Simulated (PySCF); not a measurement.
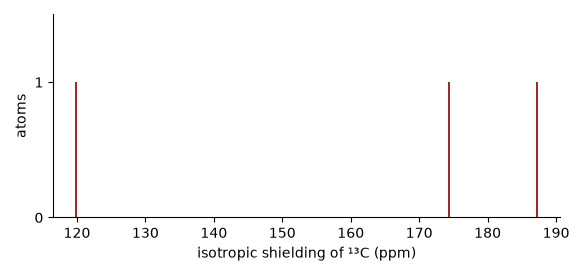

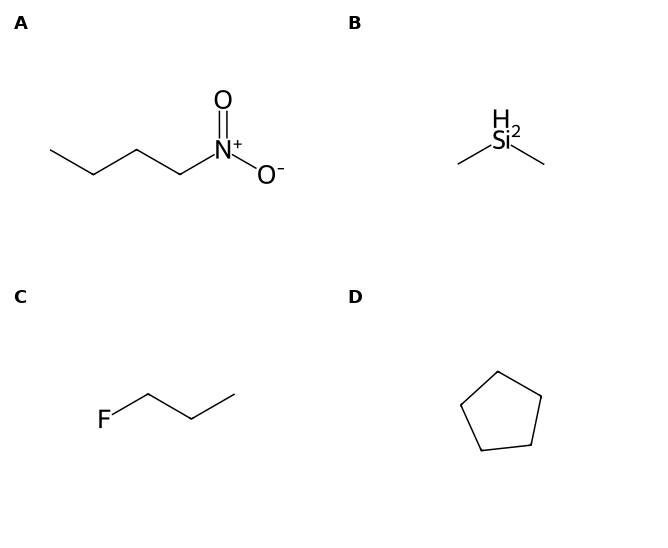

The sticks are computed shieldings of one of the molecules, for one fixed geometry (PBE0-D3(BJ)/def2-SVP) without averaging over rotations. Low shielding means a high chemical shift. Method: GIAO PBE0/6-31G NMR shielding, non-relativistic, gas phase (PySCF 2.14.0).

Which molecule gives this pattern?

Answer. C, `CCCF`. Its 3 C atoms give lines at 119.9, 174.4, 187.2 ppm.

Time and hardware: 4 timed runs behind this (PBE0/6-31G NMR shielding) needed 2.7 to 7.4 s of wall time each, on one thread of Intel Xeon 6975P-C or Intel Xeon Platinum 8488C. Shared hosts.
